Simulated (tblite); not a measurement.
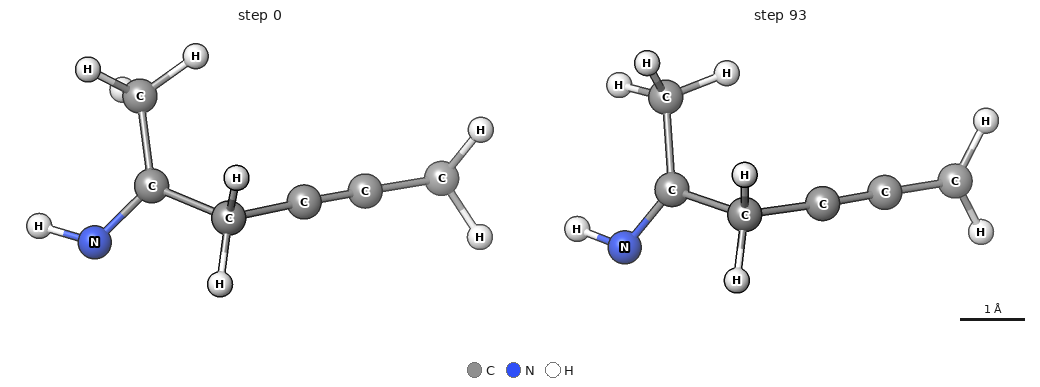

The structure of C6H8N (multiplicity 2) before (left) and after (right) a relaxation, at one scale.

The picture is a ball-and-stick view, seen at a tilt.

These are results of tblite 0.8.0, GFN2-xTB geometry optimisation, gas phase, not measurements. 

**Describe what moved and what it gained.**

The atom that moves furthest after the best rigid fit is an H atom (0.68 Å). Largest moves by element: H 0.68 Å, C 0.32 Å, N 0.31 Å. Near-neighbour distances that change, for instance: C–C 1.486 → 1.350 Å, C–N 1.294 → 1.255 Å, C–C 1.481 → 1.444 Å, C–C 1.189 → 1.223 Å. Among the angles between lasting bonds that change: C–C–H 107.5° → 120.9°, H–C–H 108.0° → 118.5°, C–C–H 111.9° → 120.6°. Among other motions, groups turn about C–C by about 45°. After 93 geometry steps the energy has fallen by 0.962 eV. Cost: 0.49 s on 1 thread of Arm Neoverse V1, with other jobs on the host.
